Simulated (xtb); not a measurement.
**C3H5F3 (1,2,2-trifluoropropane), step by step**

Aim: a geometry optimisation (singlet C3H5F3, GFN2-xTB), then a geometry optimisation (doublet CH4ClSi, GFN2-xTB), then a structure relaxation (doublet C4H9ClF3Si, GFN2-xTB) of C3H5F3 and its partners. 

Program for the calculation: xtb 6.7.1 later snapshot.

## (1) The system as given

C3H5F3 has 11 atoms, charge 0, and is taken as a singlet. SMILES: `CC(F)(F)CF`. Geometry: a rough force-field guess. This is one conformer, not always the lowest. The run starts from this shape.

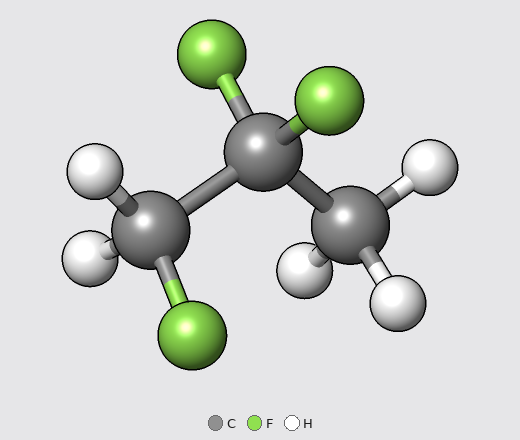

Viewed from a chosen angle; carbon grey, fluorine green, hydrogen white.

## (2) A geometry optimisation at GFN2-xTB (run 1)

Input file mol.coord:

```
$coord
     -2.015203939301     -0.749843326252     -1.038215532869  c
     -0.093730415781     -0.552555918841      0.958469090410  c
     -1.174464786455      0.394385842209      3.092347830338  f
      0.821463946375     -2.917926109035      1.504599940427  f
      2.197751482940      1.005334298301      0.168374597704  c
      1.470962815409      3.399806270814     -0.554256672353  f
     -3.627896214057     -1.844183725022     -0.412716185618  h
     -1.295974176268     -1.463214938298     -2.817203706592  h
     -2.859344599171      1.245896433966     -1.390838427725  h
      3.231053727885      0.135682335748     -1.310336094816  h
      3.468592301751      1.239093419917      1.838703519261  h
$end
```

The run is started by

```
xtb --opt tight --chrg 0 -P 1 -- mol.coord > xtb.out
```

The program printed:

```text
* xtb version 6.7.1
   ID    Z sym.   atoms
    1    6 c      1, 2, 5
    2    9 f      3, 4, 6
    3    1 h      7-11

           -------------------------------------------------
          |                Calculation Setup                |
           -------------------------------------------------

          program call               : xtb --opt tight --chrg 0 -P 1 -- mol.coord
          coordinate file            : mol.coord
          omp threads                :                     1

           -------------------------------------------------
          |                 G F N 2 - x T B                 |
           -------------------------------------------------

      * Hamiltonian:
        H0-scaling (s, p, d)           1.850000    2.230000    2.230000
        zeta-weighting                 0.500000
      * Dispersion:
        s8                             2.700000
        a1                             0.520000
        a2                             5.000000
        s9                             5.000000
      * Repulsion:
        kExp                           1.500000    1.000000
        rExp                           1.000000
      * Coulomb:
        alpha                          2.000000
        third order                    shell-resolved
        anisotropic                    true
        a3                             3.000000
        a5                             4.000000
        cn-shift                       1.200000
        cn-exp                         4.000000
        max-rad                        5.000000

          ...................................................
          :                      SETUP                      :
          :.................................................:
          :  # basis functions                  29          :
          :  # atomic orbitals                  29          :
          :  # shells                           17          :
          :  # electrons                        38          :
          :  max. iterations                   250          :
          :  Hamiltonian                  GFN2-xTB          :
          :  restarted?                      false          :
          :  GBSA solvation                  false          :
          :  PC potential                    false          :
          :  electronic temp.          300.0000000     K    :
          :  accuracy                    1.0000000          :
          :  -> integral cutoff          0.2500000E+02      :
          :  -> integral neglect         0.1000000E-07      :
          :  -> SCF convergence          0.1000000E-05 Eh   :
          :  -> wf. convergence          0.1000000E-03 e    :
          :  Broyden damping             0.4000000          :
          :  net charge                          0          :
          :  unpaired electrons                  0          :
          ...................................................

 iter      E             dE          RMSdq      gap      omega  full diag
   1    -23.2526724 -0.232527E+02  0.420E+00   11.74       0.0  T
   2    -23.3043484 -0.516760E-01  0.229E+00   11.35       1.0  T
   3    -23.3061818 -0.183342E-02  0.111E+00   11.52       1.0  T
[... 5 lines of this table left out ...]
   9    -23.3070026 -0.440760E-09  0.305E-04   11.52      99.0  T

   *** convergence criteria satisfied after 9 iterations ***

         #    Occupation            Energy/Eh            Energy/eV
      -------------------------------------------------------------
         1        2.0000           -0.8523995             -23.1950
       ...           ...                  ...                  ...
        13        2.0000           -0.5224037             -14.2153
        14        2.0000           -0.5165435             -14.0559
        15        2.0000           -0.5122856             -13.9400
[... 8 lines of this table left out ...]
        24                          0.0966904               2.6311
       ...                                ...                  ...
        29                          0.2501093               6.8058
      -------------------------------------------------------------
                  HL-Gap            0.4232704 Eh           11.5178 eV
             Fermi-level           -0.2549362 Eh           -6.9372 eV

 SCC (total)                   0 d,  0 h,  0 min,  0.003 sec
 SCC setup                      ...        0 min,  0.000 sec (  1.551%)
 Dispersion                     ...        0 min,  0.000 sec (  1.219%)
 classical contributions        ...        0 min,  0.000 sec (  0.179%)
 integral evaluation            ...        0 min,  0.001 sec ( 14.381%)
 iterations                     ...        0 min,  0.002 sec ( 50.962%)
 molecular gradient             ...        0 min,  0.001 sec ( 28.941%)
 printout                       ...        0 min,  0.000 sec (  2.515%)

[... 3 lines left out ...]
         :: total energy             -23.168470669158 Eh    ::
[... 32 lines left out ...]
          :   energy convergence         0.1000000E-05 Eh   :
          :   grad. convergence          0.8000000E-03 Eh/α :
[... 26 lines left out ...]
 * total energy  :   -23.1684707 Eh     change       -0.7603873E-10 Eh
[... 18 lines left out ...]
 * total energy  :   -23.1745546 Eh     change       -0.6083934E-02 Eh
[... 18 lines left out ...]
 * total energy  :   -23.1754606 Eh     change       -0.9059899E-03 Eh
[... 16 lines left out ...]
 * total energy  :   -23.1755490 Eh     change       -0.8840452E-04 Eh
[... 17 lines left out ...]
 * total energy  :   -23.1756386 Eh     change       -0.8964084E-04 Eh
[... 17 lines left out ...]
 * total energy  :   -23.1756975 Eh     change       -0.5881196E-04 Eh
[... 16 lines left out ...]
 * total energy  :   -23.1757417 Eh     change       -0.4428789E-04 Eh
[... 16 lines left out ...]
 * total energy  :   -23.1757673 Eh     change       -0.2553633E-04 Eh
[... 16 lines left out ...]
 * total energy  :   -23.1757741 Eh     change       -0.6837651E-05 Eh
[... 15 lines left out ...]
 * total energy  :   -23.1757760 Eh     change       -0.1873867E-05 Eh
[... 15 lines left out ...]
 * total energy  :   -23.1757791 Eh     change       -0.3071149E-05 Eh
[... 15 lines left out ...]
 * total energy  :   -23.1757814 Eh     change       -0.2356189E-05 Eh
[... 15 lines left out ...]
 * total energy  :   -23.1757824 Eh     change       -0.1022383E-05 Eh
[... 15 lines left out ...]
 * total energy  :   -23.1757827 Eh     change       -0.3013145E-06 Eh
[... 4 lines left out ...]
   *** GEOMETRY OPTIMIZATION CONVERGED AFTER 14 ITERATIONS ***
[... 2 lines left out ...]
 total energy gain   :        -0.0073121 Eh       -4.5884 kcal/mol
[... 15 lines left out ...]
 final structure:
[... 35 lines left out ...]
          |                Final Singlepoint                |
[... 18 lines left out ...]
          :  -> SCF convergence          0.1000000E-05 Eh   :
          :  -> wf. convergence          0.1000000E-03 e    :
[... 10 lines left out ...]
   *** convergence criteria satisfied after 3 iterations ***
[... 16 lines left out ...]
 SCC (total)                   0 d,  0 h,  0 min,  0.002 sec
 SCC setup                      ...        0 min,  0.000 sec (  1.754%)
 Dispersion                     ...        0 min,  0.000 sec (  0.999%)
 classical contributions        ...        0 min,  0.000 sec (  0.257%)
 integral evaluation            ...        0 min,  0.000 sec ( 19.799%)
 iterations                     ...        0 min,  0.001 sec ( 29.389%)
 molecular gradient             ...        0 min,  0.001 sec ( 44.754%)
 printout                       ...        0 min,  0.000 sec (  2.627%)

         :::::::::::::::::::::::::::::::::::::::::::::::::::::
         ::                     SUMMARY                     ::
         :::::::::::::::::::::::::::::::::::::::::::::::::::::
         :: total energy             -23.175782736958 Eh    ::
         :: gradient norm              0.000106359485 Eh/a0 ::
         :: HOMO-LUMO gap             11.924302875858 eV    ::
         ::.................................................::
         :: SCC energy               -23.313933490227 Eh    ::
         :: -> isotropic ES            0.041765526613 Eh    ::
         :: -> anisotropic ES          0.000372456220 Eh    ::
         :: -> anisotropic XC         -0.012073401803 Eh    ::
         :: -> dispersion             -0.004852935586 Eh    ::
         :: repulsion energy           0.138150753269 Eh    ::
         :: add. restraining           0.000000000000 Eh    ::
         :: total charge              -0.000000000000 e     ::
         :::::::::::::::::::::::::::::::::::::::::::::::::::::

           -------------------------------------------------
          |                Property Printout                |
           -------------------------------------------------

    * Orbital Energies and Occupations

         #    Occupation            Energy/Eh            Energy/eV
      -------------------------------------------------------------
         1        2.0000           -0.8525804             -23.1999
       ...           ...                  ...                  ...
         7        2.0000           -0.5993312             -16.3086
         8        2.0000           -0.5953943             -16.2015
         9        2.0000           -0.5798075             -15.7774
[... 19 lines of this table left out ...]
        29                          0.2305489               6.2736
      -------------------------------------------------------------
                  HL-Gap            0.4382101 Eh           11.9243 eV
             Fermi-level           -0.2477742 Eh           -6.7423 eV

     #   Z          covCN         q      C6AA      α(0)
     1   6          3.755    -0.130    23.045     6.845
     2   6          3.517     0.327    16.821     6.052
     3   9          0.788    -0.227    11.513     4.008
[... 7 lines of this table left out ...]
    11   1          0.924     0.086     1.917     2.165

 Mol. C6AA /au·bohr⁶  :        920.064348
 Mol. C8AA /au·bohr⁸  :      18884.827009
 Mol. α(0) /au        :         42.294179

Wiberg/Mayer (AO) data.
largest (>0.10) Wiberg bond orders for each atom

 ---------------------------------------------------------------------------
     #   Z sym  total        # sym  WBO       # sym  WBO       # sym  WBO
 ---------------------------------------------------------------------------
     1   6      3.981 --     2      0.991     8      0.980     7      0.978
                             9      0.977
     2   6      3.851 --     1      0.991     5      0.962     3      0.939
                             4      0.928
     3   9      1.043 --     2      0.939
     4   9      1.030 --     2      0.928
     5   6      3.903 --    10      0.966    11      0.965     2      0.962
                             6      0.955
     6   9      1.016 --     5      0.955
     7   1      0.993 --     1      0.978
     8   1      0.994 --     1      0.980
     9   1      0.993 --     1      0.977
    10   1      0.994 --     5      0.966
    11   1      0.993 --     5      0.965
 ---------------------------------------------------------------------------

Topologies differ in total number of bonds
Writing topology from bond orders to xtbtopo.mol

molecular dipole:
                 x           y           z       tot (Debye)
 q only:        0.056      -0.110      -0.654
   full:        0.152      -0.147      -0.677       1.804
molecular quadrupole (traceless):
                xx          xy          yy          xz          yz          zz
 q only:        5.388       0.564      -4.200       2.269       2.597      -1.189
  q+dip:        6.891       1.488      -5.883       2.355       3.815      -1.008
   full:        6.589       1.117      -5.439       2.409       3.486      -1.149

           -------------------------------------------------
          |                Geometry Summary                 |
           -------------------------------------------------

      molecular mass/u    :       98.0671209
   center of mass at/Å    :        0.1252395       0.0308259       0.3615431
  moments of inertia/u·Å² :        0.1030633E+03   0.1878707E+03   0.1944517E+03
rotational constants/cm⁻¹ :        0.1635658E+00   0.8972995E-01   0.8669317E-01

 * 10 selected distances

     #   Z          #   Z                                           value/Å
     1   6          2   6                                         1.5144126
     2   6          3   9                                         1.3629981
     2   6          4   9                                         1.3682033
     2   6          5   6                                         1.5351388 (max)
     5   6          6   9                                         1.3643488
     1   6          7   1                                         1.0871920
     1   6          8   1                                         1.0862492 (min)
     1   6          9   1                                         1.0863802
     5   6         10   1                                         1.0943209
     5   6         11   1                                         1.0942756

 * 3 distinct bonds (by element types)

   Z      Z             #   av. dist./Å        max./Å        min./Å
   1 H    6 C           5     1.0896836     1.0943209     1.0862492
   6 C    6 C           2     1.5247757     1.5351388     1.5144126
   6 C    9 F           3     1.3651834     1.3682033     1.3629981

optimized geometry written to: xtbopt.coord

           -------------------------------------------------
          | TOTAL ENERGY              -23.175782736958 Eh   |
          | GRADIENT NORM               0.000106359485 Eh/α |
          | HOMO-LUMO GAP              11.924302875858 eV   |
           -------------------------------------------------

------------------------------------------------------------------------
------------------------------------------------------------------------
 total:
 * wall-time:     0 d,  0 h,  0 min,  0.049 sec
 *  cpu-time:     0 d,  0 h,  0 min,  0.049 sec
 * ratio c/w:     1.000 speedup
 SCF:
 * wall-time:     0 d,  0 h,  0 min,  0.004 sec
 *  cpu-time:     0 d,  0 h,  0 min,  0.004 sec
 * ratio c/w:     1.000 speedup
 ANC optimizer:
 * wall-time:     0 d,  0 h,  0 min,  0.039 sec
 *  cpu-time:     0 d,  0 h,  0 min,  0.039 sec
 * ratio c/w:     1.000 speedup
```

Standard error:

```text
normal termination of xtb
```

Wall time 0.062 s (1 thread of Arm Neoverse V2, shared host).

Step by step:

```tsv
step	energy from the first frame kept (eV)
0	0.0000
1	-0.1656
2	-0.1902
3	-0.1926
4	-0.1951
5	-0.1967
6	-0.1979
7	-0.1986
8	-0.1987
9	-0.1988
10	-0.1989
11	-0.1989
12	-0.1990
13	-0.1990
```

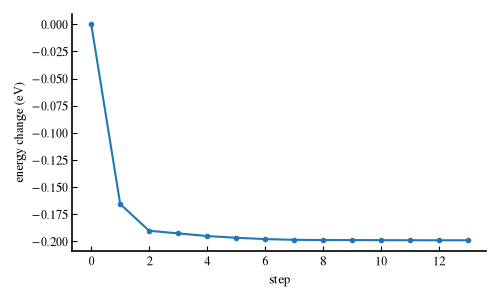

Energy along the run.

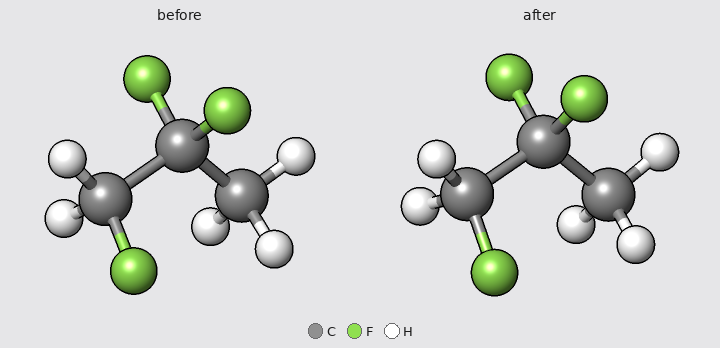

Before and after, at one scale.

After the run. Bond lengths: C1–C2 1.514 Å, C2–F3 1.363 Å, C2–F4 1.368 Å, C2–C5 1.535 Å, C5–F6 1.364 Å, C1–H7 1.087 Å, C1–H8 1.086 Å, C1–H9 1.086 Å, C5–H10 1.094 Å, C5–H11 1.094 Å. Some angles: C1–C2–F3 110.2°, C1–C2–F4 110.4°, C1–C2–C5 114.5°, F3–C2–F4 104.5°, F3–C2–C5 109.7°, F4–C2–C5 107.0°, C2–C5–F6 110.8°, C2–C1–H7 109.2°, C2–C1–H8 109.5°, C2–C1–H9 109.2°.

(Part 1 of 3 ends here.)
